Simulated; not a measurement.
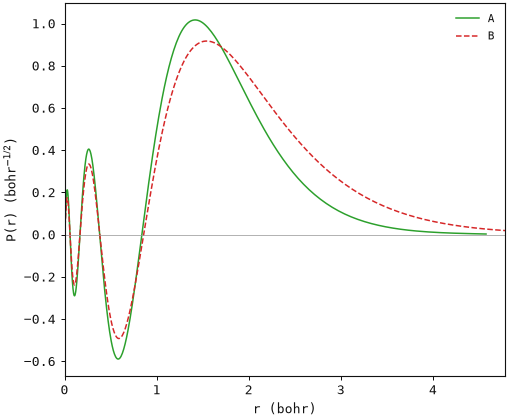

Two charge states of americium were computed: Am³⁺ in [Rn] 5f5 7p1 (5f5/2: 5, 7p1/2: 1); Am⁹⁺ in [Xe] 4f14 5d10 5f1 6s1 6p6 (5f5/2: 1). The calculation used the in-house radial solver at this level: Dirac Kohn-Sham, relativistic LDA (MacDonald-Vosko exchange, VWN5 correlation), spin-unpolarised, spherical densities, finite nucleus.

The plot shows P(r) = r R(r) of the 6p3/2 orbital in both runs (large components where relativistic).

### Assign A and B.

A is Am⁹⁺ in [Xe] 4f14 5d10 5f1 6s1 6p6 (5f5/2: 1) (⟨r⟩ = 1.48 bohr, eigenvalue −135.1 eV); B is Am³⁺ in [Rn] 5f5 7p1 (5f5/2: 5, 7p1/2: 1) (⟨r⟩ = 1.71 bohr, eigenvalue −51.0 eV). Fewer electrons screen less, so the orbital shrinks.

Run times: of two timed runs behind this, the shorter needed 0.19 s of wall time and the longer 0.22 s, on one thread (processor not recorded).
